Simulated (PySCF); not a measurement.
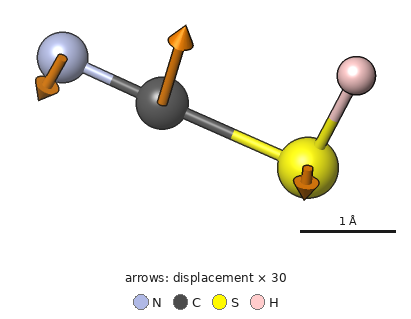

This is a relaxation of CHNS. The starting structure is drawn; orange arrows show the displacements, 30 times their true length. The two geometries are superimposed by the best rigid fit.

A ball-and-stick model, seen at a tilt.

The start comes from MMFF94s.

Theory: PBE0-D3(BJ)/def2-SVP geometry optimisation, gas phase (PySCF 2.14.0, density-fitted response routines). 

What did the optimiser do to the structure, and how much energy did it gain?

Answer. The C atom moves most after the best rigid fit: 0.035 Å. By element the largest moves are C 0.035 Å, N 0.022 Å, S 0.014 Å, H 0.002 Å. Some distances before and after: H–S 1.339 → 1.353 Å, C–S 1.687 → 1.692 Å. Bond angles that change, for instance: N–C–S 179.1° → 176.5°. The energy falls by 0.31 kcal/mol in 4 geometry steps.

Time and hardware: the PBE0-D3(BJ)/def2-SVP geometry optimisation behind this (4 atoms in its input) took 3.5 s of wall time on one thread of Arm Neoverse V1, with a peak memory of 0.26 GiB. The host was shared with other jobs.
